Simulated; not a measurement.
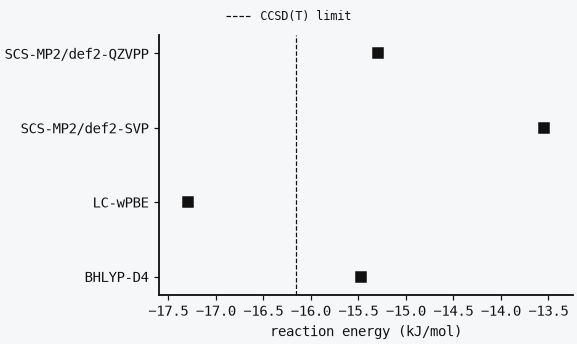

Electronic reaction energy of SnBrCl₃ ([Cl][Sn]([Cl])([Cl])[Br]) + SnH₃OBr ([OH][SnH2][Br]) → SnHBrCl₂ ([Cl][SnH]([Cl])[Br]) + SnH₂OBrCl ([OH][SnH]([Cl])[Br]) (SMILES in brackets) at several levels (functionals in def2-TZVPP unless a basis is named), isolated molecules at PBE0-D4 triple-zeta geometries, minima by their frequencies, no zero-point or thermal terms. The line is frozen-core CCSD(T) at the basis limit (MP2 extrapolated from triple and quadruple zeta, plus CCSD(T) less MP2 in a smaller set). No dispersion term is added to LC-wPBE. The distance of SCS-MP2/def2-QZVPP and SCS-MP2/def2-SVP to the limit includes basis error. Core potentials past Kr.

Question: Which level comes closest to the line (CCSD(T) limit), and which misses most?

Answer: Closest BHLYP-D4 (−15.5 kJ/mol), against −16.2 kJ/mol; farthest SCS-MP2/def2-SVP (−13.5 kJ/mol).

Question: Give the values.

Answer:
| level | kJ/mol | less CCSD(T) limit |
| --- | --- | --- |
| SCS-MP2/def2-QZVPP | −15.3 | 0.9 |
| SCS-MP2/def2-SVP | −13.5 | 2.6 |
| LC-wPBE | −17.3 | −1.1 |
| BHLYP-D4 | −15.5 | 0.7 |
| CCSD(T) limit | −16.2 | 0.0 |

Known limits of this run: no scalar relativity up to krypton; outer-core shells are correlated without core-valence functions, which makes the correlated values less sure; spin-orbit coupling is left out, and with Sn it can shift these values.
